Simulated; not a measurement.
Run report: SnH3Cl2F, geometry relaxation

- system: SnH3Cl2F
- method: RHF/def2-SVP

The input holds or restrains some coordinates. It belongs to a series of runs on one base structure; here: pulled along the bonds that form and break, towards end A. Figures and captions count atoms from 1; the log counts them from 0 in places.

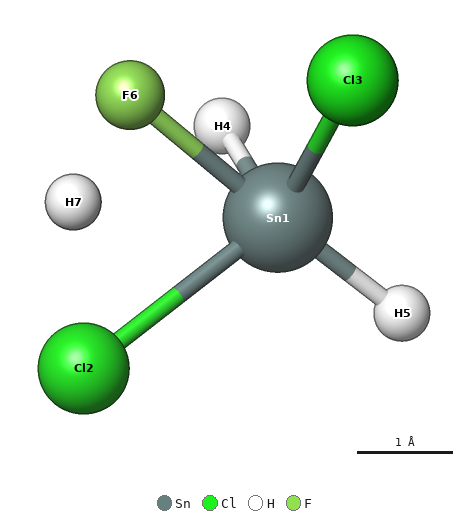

Figure 1. The input geometry (ball-and-stick view, seen at a tilt; atoms are numbered from 1 in the order of the input). Sticks mark near contacts. Bond lengths as drawn: Cl–Sn 2.41 to 2.76 Å, F–Sn 2.17 Å and H–Sn 1.74 Å.

## The input
```yaml
crystal:
  periodic: [false, false, false]
  atoms:
    - { symbol: Sn, position_ang: [0.0, 0.0, 0.0] }
    - { symbol: Cl, position_ang: [0.0, 0.0, 2.76] }
    - { symbol: Cl, position_ang: [2.2726, 0.0, -0.8025] }
    - { symbol: H, position_ang: [-0.8195, 1.4198, -0.5794] }
    - { symbol: H, position_ang: [-0.8195, -1.4198, -0.5794] }
    - { symbol: F, position_ang: [1.1381, 1.7163, 0.6842] }
    - { symbol: H, position_ang: [0.8375, 1.2631, 1.8676] }
basis:
  gaussian: { orbitals: def2-SVP }
hamiltonian:
  xc: hf
relax:
  f_tol: 0.15
  max_steps: 25
  restrain:
    - { distance: [0, 5], at: 3.07, k: 30.0 }
    - { distance: [6, 1], at: 2.57, k: 30.0 }
    - { distance: [0, 1], at: 2.41, k: 30.0 }
    - { distance: [6, 5], at: 0.92, k: 30.0 }
```

Launch command:
```bash
dft run input.yaml --threads 1 --pin off --max-ram 2048MiB --backend cpu --events-out ev --progress --plain --runs-dir out
```

## Output
```
The last accepted step is kept in [file] (removed where the run ends without a failure and the disk answers)
Engine: dft, x86_64-unknown-linux-gnu
Functional definition: HF
  exchange = exact_x
  correlation = 0
1018 factors; integrals over basis functions are off by at most 2.9e-4 eV
mean field evaluation 1: about -33552.3812 eV, gradient 3.1e1 eV
mean field evaluation 2: about -33552.5060 eV, gradient 3.1e1 eV
mean field evaluation 4: about -33554.9455 eV, gradient 2.3e0 eV
mean field evaluation 8: about -33554.9757 eV, gradient 5.9e-4 eV
mean field -33554.97570756 eV, -1233.1226128736 hartree, gradient 3.0e-5 eV, S^2 0.000000; 0 other end points of the search recorded, 0 dependent functions left out
the calculation of the forces begins
reference -33554.97570756 eV, -1233.1226128736 hartree; 34, 34 occupied and 57, 57 virtual orbitals, 1018 factors
relax step   1: F+E_penalty+E_count = -33554.97570756 eV  Δ(F+E_penalty+E_count) = +0.000e0 eV  max|allowed force component| = 5.559e0 eV/Å  E_restraint = 26.05139133 eV  max|allowed force component, restraints' pulls added| = 2.520e1 eV/Å  Δτ_max = 0.0000 Å  (35 SCF iters, accepted)
  distance Sn 0 - F 5 = 2.1700 Å
  distance H 6 - Cl 1 = 1.7588 Å
  distance Sn 0 - Cl 1 = 2.7600 Å
  distance H 6 - F 5 = 1.3024 Å
these checks for a lower state are left out or cut short: starts, cluster_reference, orbital_swaps, neighbouring_geometries, increment
1018 factors; integrals over basis functions are off by at most 6.7e-4 eV
mean field evaluation 16: about -33556.0004 eV, gradient 1.1e-3 eV
mean field -33556.00039997 eV, -1233.1602696249 hartree, gradient 2.4e-5 eV, S^2 0.000000; 0 other end points of the search recorded, 0 dependent functions left out
the calculation of the forces begins
reference -33556.00039997 eV, -1233.1602696249 hartree; 34, 34 occupied and 57, 57 virtual orbitals, 1018 factors
relax step   2: F+E_penalty+E_count = -33556.00039997 eV  Δ(F+E_penalty+E_count) = -1.025e0 eV  max|allowed force component| = 5.847e0 eV/Å  E_restraint = 11.16957253 eV  max|allowed force component, restraints' pulls added| = 1.646e1 eV/Å  Δτ_max = 0.1934 Å  (42 SCF iters, accepted)
  distance Sn 0 - F 5 = 2.4736 Å
  distance H 6 - Cl 1 = 2.0413 Å
  distance Sn 0 - Cl 1 = 2.6928 Å
  distance H 6 - F 5 = 1.0916 Å
these checks for a lower state are left out or cut short: starts, cluster_reference, orbital_swaps, neighbouring_geometries, increment
1018 factors; integrals over basis functions are off by at most 9.3e-4 eV
mean field -33556.79196478 eV, -1233.1893590953 hartree, gradient 8.5e-5 eV, S^2 0.000000; 0 other end points of the search recorded, 0 dependent functions left out
the calculation of the forces begins
reference -33556.79196478 eV, -1233.1893590953 hartree; 34, 34 occupied and 57, 57 virtual orbitals, 1018 factors
relax step   3: F+E_penalty+E_count = -33556.79196478 eV  Δ(F+E_penalty+E_count) = -7.916e-1 eV  max|allowed force component| = 3.768e0 eV/Å  E_restraint = 3.47756641 eV  max|allowed force component, restraints' pulls added| = 9.800e0 eV/Å  Δτ_max = 0.1947 Å  (33 SCF iters, accepted)
  distance Sn 0 - F 5 = 2.7041 Å
  distance H 6 - Cl 1 = 2.3161 Å
  distance Sn 0 - Cl 1 = 2.5918 Å
  distance H 6 - F 5 = 0.8983 Å
these checks for a lower state are left out or cut short: starts, cluster_reference, orbital_swaps, neighbouring_geometries, increment
1018 factors; integrals over basis functions are off by at most 9.1e-4 eV
mean field evaluation 32: about -33557.4201 eV, gradient 8.9e-4 eV
mean field -33557.42010076 eV, -1233.2124426665 hartree, gradient 8.4e-5 eV, S^2 0.000000; 0 other end points of the search recorded, 0 dependent functions left out
the calculation of the forces begins
reference -33557.42010076 eV, -1233.2124426665 hartree; 34, 34 occupied and 57, 57 virtual orbitals, 1018 factors
relax step   4: F+E_penalty+E_count = -33557.42010076 eV  Δ(F+E_penalty+E_count) = -6.281e-1 eV  max|allowed force component| = 2.196e0 eV/Å  E_restraint = 0.50901957 eV  max|allowed force component, restraints' pulls added| = 5.227e0 eV/Å  Δτ_max = 0.1925 Å  (33 SCF iters, accepted)
  distance Sn 0 - F 5 = 2.9201 Å
  distance H 6 - Cl 1 = 2.4861 Å
  distance Sn 0 - Cl 1 = 2.4661 Å
  distance H 6 - F 5 = 0.8841 Å
these checks for a lower state are left out or cut short: starts, cluster_reference, orbital_swaps, neighbouring_geometries, increment
1018 factors; integrals over basis functions are off by at most 9.8e-4 eV
mean field -33557.96591056 eV, -1233.2325008067 hartree, gradient 7.2e-5 eV, S^2 0.000000; 0 other end points of the search recorded, 0 dependent functions left out
the calculation of the forces begins
reference -33557.96591056 eV, -1233.2325008067 hartree; 34, 34 occupied and 57, 57 virtual orbitals, 1018 factors
relax step   5: F+E_penalty+E_count = -33557.96591056 eV  Δ(F+E_penalty+E_count) = -5.458e-1 eV  max|allowed force component| = 5.383e-1 eV/Å  E_restraint = 0.00580048 eV  max|allowed force component, restraints' pulls added| = 5.509e-1 eV/Å  Δτ_max = 0.1942 Å  (32 SCF iters, accepted)
  distance Sn 0 - F 5 = 3.0635 Å
  distance H 6 - Cl 1 = 2.5832 Å
  distance Sn 0 - Cl 1 = 2.4037 Å
  distance H 6 - F 5 = 0.9086 Å
these checks for a lower state are left out or cut short: starts, cluster_reference, orbital_swaps, neighbouring_geometries, increment
1018 factors; integrals over basis functions are off by at most 1.0e-3 eV
mean field -33558.03403518 eV, -1233.2350043405 hartree, gradient 7.2e-5 eV, S^2 0.000000; 0 other end points of the search recorded, 0 dependent functions left out
the calculation of the forces begins
reference -33558.03403518 eV, -1233.2350043405 hartree; 34, 34 occupied and 57, 57 virtual orbitals, 1018 factors
relax step   6: F+E_penalty+E_count = -33558.03403518 eV  Δ(F+E_penalty+E_count) = -6.812e-2 eV  max|allowed force component| = 4.946e-1 eV/Å  E_restraint = 0.00282893 eV  max|allowed force component, restraints' pulls added| = 4.347e-1 eV/Å  Δτ_max = 0.1994 Å  (32 SCF iters, accepted)
  distance Sn 0 - F 5 = 3.0738 Å
  distance H 6 - Cl 1 = 2.5702 Å
  distance Sn 0 - Cl 1 = 2.4015 Å
  distance H 6 - F 5 = 0.9099 Å
these checks for a lower state are left out or cut short: starts, cluster_reference, orbital_swaps, neighbouring_geometries, increment
1019 factors; integrals over basis functions are off by at most 1.1e-3 eV
mean field -33558.07590981 eV, -1233.2365432046 hartree, gradient 7.3e-5 eV, S^2 0.000000; 0 other end points of the search recorded, 0 dependent functions left out
the calculation of the forces begins
reference -33558.07590981 eV, -1233.2365432046 hartree; 34, 34 occupied and 57, 57 virtual orbitals, 1019 factors
relax step   7: F+E_penalty+E_count = -33558.07590981 eV  Δ(F+E_penalty+E_count) = -4.187e-2 eV  max|allowed force component| = 3.967e-1 eV/Å  E_restraint = 0.00444465 eV  max|allowed force component, restraints' pulls added| = 2.665e-1 eV/Å  Δτ_max = 0.1998 Å  (32 SCF iters, accepted)
  distance Sn 0 - F 5 = 3.0721 Å
  distance H 6 - Cl 1 = 2.5701 Å
  distance Sn 0 - Cl 1 = 2.3958 Å
  distance H 6 - F 5 = 0.9105 Å
these checks for a lower state are left out or cut short: starts, cluster_reference, orbital_swaps, neighbouring_geometries, increment
1019 factors; integrals over basis functions are off by at most 1.1e-3 eV
mean field -33558.08304896 eV, -1233.2368055636 hartree, gradient 7.6e-5 eV, S^2 0.000000; 0 other end points of the search recorded, 0 dependent functions left out
the calculation of the forces begins
reference -33558.08304896 eV, -1233.2368055636 hartree; 34, 34 occupied and 57, 57 virtual orbitals, 1019 factors
relax step   8: F+E_penalty+E_count = -33558.08304896 eV  Δ(F+E_penalty+E_count) = -7.139e-3 eV  max|allowed force component| = 3.770e-1 eV/Å  E_restraint = 0.00506293 eV  max|allowed force component, restraints' pulls added| = 1.498e-1 eV/Å  Δτ_max = 0.0538 Å  (34 SCF iters, accepted)
  distance Sn 0 - F 5 = 3.0743 Å
  distance H 6 - Cl 1 = 2.5681 Å
  distance Sn 0 - Cl 1 = 2.3966 Å
  distance H 6 - F 5 = 0.9084 Å
1019 factors; integrals over basis functions are off by at most 1.1e-3 eV
mean field evaluation 64: about -33557.9585 eV, gradient 6.5e-1 eV
```

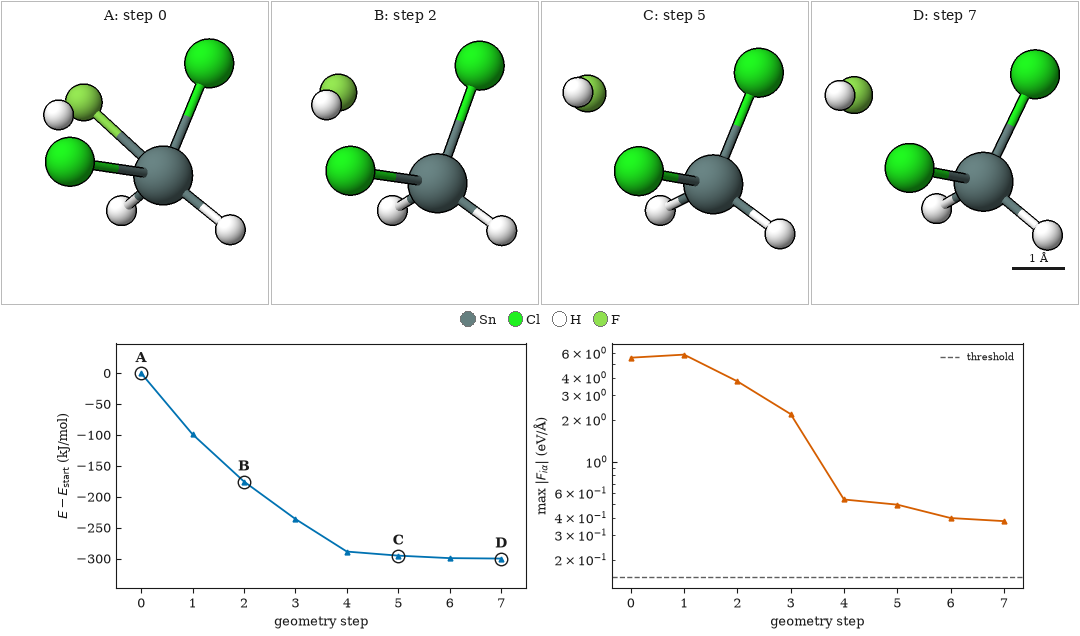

Figure 2. Frames of the restrained relaxation (ball-and-stick view, seen at a tilt) above the curves, on which the letters mark them (the first geometry is step 0 here and step 1 in the log).

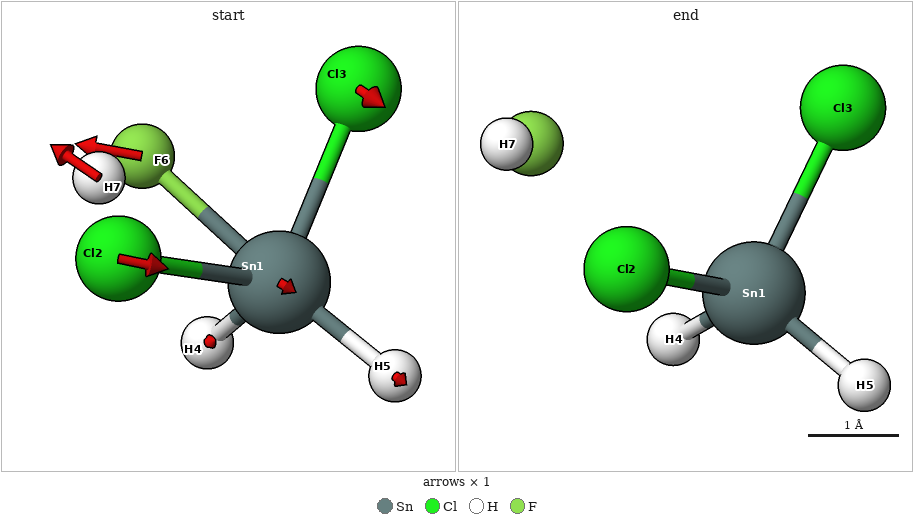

Figure 3. Before (left) and after (right) the restrained relaxation, at one scale (ball-and-stick view, seen at a tilt). The red arrows give the displacements, at true length. After 7 geometry steps the energy has fallen by 299.8 kJ/mol. The largest force component goes from 5.6 to 0.38 eV/Å. F6 moves most after the best rigid fit: 0.78 Å. By element the largest moves are F 0.78 Å, H 0.74 Å, Cl 0.60 Å, Sn 0.24 Å. Among the contacts that change: Sn1–F6 2.170 → 3.074 Å, F6–H7 1.302 → 0.908 Å, Sn1–Cl2 2.760 → 2.397 Å, Sn1–Cl3 2.410 → 2.338 Å. New bonds form: F6–H7 (1.30 → 0.91 Å). Bonds break: Sn1–F6 (2.17 → 3.07 Å). Among the angles that change: H4–Sn1–H5 109.5° → 116.8°, Cl2–Sn1–H5 109.5° → 104.5°, Cl3–Sn1–H5 109.5° → 106.4°. (Atoms are counted from 1 in the order of the input.)

```
mean field -33558.08304896 eV, -1233.2368055636 hartree, gradient 7.6e-5 eV, S^2 0.000000; 1 other end points of the search recorded, 0 dependent functions left out
the calculation of the forces begins
reference -33558.08304896 eV, -1233.2368055636 hartree; 34, 34 occupied and 57, 57 virtual orbitals, 1019 factors
Total energy: -33558.08304896 eV, -1233.2368055636 hartree
Atom 0 at    -0.107256    -0.193029    -0.090796 Å, force    -0.082130    -0.124901     0.275092 eV/Å
Atom 1 at    -0.009269    -0.315429     2.300670 Å, force    -0.016535     0.045510    -0.376985 eV/Å
Atom 2 at     2.079743    -0.449818    -0.875729 Å, force     0.016065     0.006623    -0.003398 eV/Å
Atom 3 at    -0.766798     1.284580    -0.564771 Å, force     0.011592    -0.034828     0.018988 eV/Å
Atom 4 at    -0.952008    -1.591372    -0.554699 Å, force     0.025553     0.041463     0.033609 eV/Å
Atom 5 at     1.197388     2.299032     1.149824 Å, force     0.043396     0.021797     0.224172 eV/Å
Atom 6 at     1.167400     1.945436     1.986001 Å, force     0.002058     0.044336    -0.171478 eV/Å
Dipole moment:    -0.497245     0.016111    -0.088980 e Å
```

## Trajectory as extended XYZ (Å, eV, eV/Å), 8 frames, from step=1 to step=8
```
7
Properties=species:S:1:pos:R:3:forces:R:3 step=1 energy=-33554.97571
Sn    0.0000    0.0000    0.0000    0.4515   0.8871  -1.4542
Cl    0.0000    0.0000    2.7600    0.6702   0.9817  -2.2514
Cl    2.2726    0.0000   -0.8025   -0.5481  -1.5132  -0.4729
H    -0.8195    1.4198   -0.5794   -0.2852  -0.8613   0.2314
H    -0.8195   -1.4198   -0.5794    0.4424   0.0705   0.8135
F     1.1381    1.7163    0.6842   -1.2935  -0.3857   5.5591
H     0.8375    1.2631    1.8676    0.5627   0.8208  -2.4255
7
Properties=species:S:1:pos:R:3:forces:R:3 step=2 energy=-33556.00040
Sn   -0.0764   -0.1141    0.0254    1.5903   2.8377  -0.0926
Cl   -0.0705   -0.1068    2.7183    0.0997   0.0750  -2.4088
Cl    2.2586   -0.0168   -0.8040   -1.4672  -1.1140   0.1862
H    -0.8213    1.4053   -0.5749    0.2290  -1.3795   0.6575
H    -0.8194   -1.4276   -0.5731   -0.4329  -1.3949   0.0249
F     1.2146    1.8466    0.8048   -1.7621  -1.6918   5.8473
H     0.9236    1.3928    1.7540    1.7432   2.6674  -4.2144
7
Properties=species:S:1:pos:R:3:forces:R:3 step=3 energy=-33556.79196
Sn   -0.1334   -0.1944    0.0617    2.1084   3.7680   0.3556
Cl   -0.1374   -0.2092    2.6534    0.0393  -0.0386  -2.3150
Cl    2.2304   -0.0282   -0.7952   -1.7656  -0.9513   0.4904
H    -0.8131    1.3820   -0.5614    0.3438  -1.5999   0.8444
H    -0.8326   -1.4586   -0.5793   -0.8552  -2.0861  -0.4557
F     1.2777    1.9511    0.9090   -0.0119   0.7910   0.0326
H     1.0175    1.5367    1.6623    0.1412   0.1169   1.0476
7
Properties=species:S:1:pos:R:3:forces:R:3 step=4 energy=-33557.42010
Sn   -0.1568   -0.2131    0.0714    1.4736   2.1962  -0.3034
Cl   -0.1924   -0.2965    2.5358    0.1326   0.1045  -1.4853
Cl    2.1610   -0.0645   -0.7721   -1.4009  -0.7209   0.5103
H    -0.8018    1.3206   -0.5259    0.1500  -1.0135   0.6568
H    -0.8581   -1.5258   -0.5898   -0.4113  -1.1318  -0.1272
F     1.3659    2.1125    0.9659    0.2569   1.0790  -0.8588
H     1.0915    1.6462    1.6651   -0.2009  -0.5135   1.6076
7
Properties=species:S:1:pos:R:3:forces:R:3 step=5 energy=-33557.96591
Sn   -0.1326   -0.1959   -0.0390   -0.4607   0.0780   0.4256
Cl   -0.2002   -0.3237    2.3604    0.1796   0.1288  -0.4981
Cl    2.0654   -0.1793   -0.7330    0.5383  -0.2972  -0.1953
H    -0.8278    1.2678   -0.4604   -0.1846   0.1132  -0.0614
H    -0.8697   -1.6065   -0.5743   -0.0529  -0.2169  -0.0498
F     1.3767    2.2491    1.0236   -0.1705  -0.0424   0.3788
H     1.1975    1.7679    1.7732    0.1509   0.2365   0.0001
7
Properties=species:S:1:pos:R:3:forces:R:3 step=6 energy=-33558.03403
Sn   -0.1512   -0.1821   -0.1129    0.0624  -0.0754   0.4946
Cl   -0.0750   -0.3166    2.2836   -0.0234   0.0476  -0.3418
Cl    2.1038   -0.3744   -0.7478   -0.2064   0.0122  -0.0991
H    -0.8207    1.3476   -0.4534    0.0741  -0.4347  -0.1570
H    -0.9026   -1.6494   -0.5743    0.0556   0.3636  -0.0334
F     1.2221    2.2962    1.0789    0.0411  -0.0548   0.3420
H     1.2329    1.8581    1.8763   -0.0034   0.1415  -0.2053
7
Properties=species:S:1:pos:R:3:forces:R:3 step=7 energy=-33558.07591
Sn   -0.0943   -0.1888   -0.0822   -0.2719  -0.1985   0.1980
Cl    0.0193   -0.3230    2.3072   -0.0201   0.0635  -0.3967
Cl    2.0632   -0.4930   -0.9033    0.1996   0.0233  -0.0213
H    -0.7453    1.2809   -0.5915    0.0210  -0.0033   0.0832
H    -0.9566   -1.5761   -0.5574    0.0179   0.0560   0.0940
F     1.1646    2.3181    1.1700    0.0611  -0.0426   0.3442
H     1.1583    1.9614    2.0077   -0.0076   0.1016  -0.3014
7
Properties=species:S:1:pos:R:3:forces:R:3 step=8 energy=-33558.08305
Sn   -0.1073   -0.1930   -0.0908   -0.0821  -0.1249   0.2751
Cl   -0.0093   -0.3154    2.3007   -0.0165   0.0455  -0.3770
Cl    2.0797   -0.4498   -0.8757    0.0161   0.0066  -0.0034
H    -0.7668    1.2846   -0.5648    0.0116  -0.0348   0.0190
H    -0.9520   -1.5914   -0.5547    0.0256   0.0415   0.0336
F     1.1974    2.2990    1.1498    0.0434   0.0218   0.2242
H     1.1674    1.9454    1.9860    0.0021   0.0443  -0.1715
```

## Results in brief

| quantity | value |
| --- | --- |
| outcome | converged under the restraints of the input |
| total energy | −33558.0830 eV |
| mean-field energy | −33558.0830 eV |
| largest force (length of the vector) at the end, held atoms and coordinates included | 0.380 eV/Å |
| hardware | 1 thread of Intel Xeon (Sapphire Rapids), 16 GiB of memory available, shared host |
| wall time | 36 s |
| peak memory | 0.21 GiB |
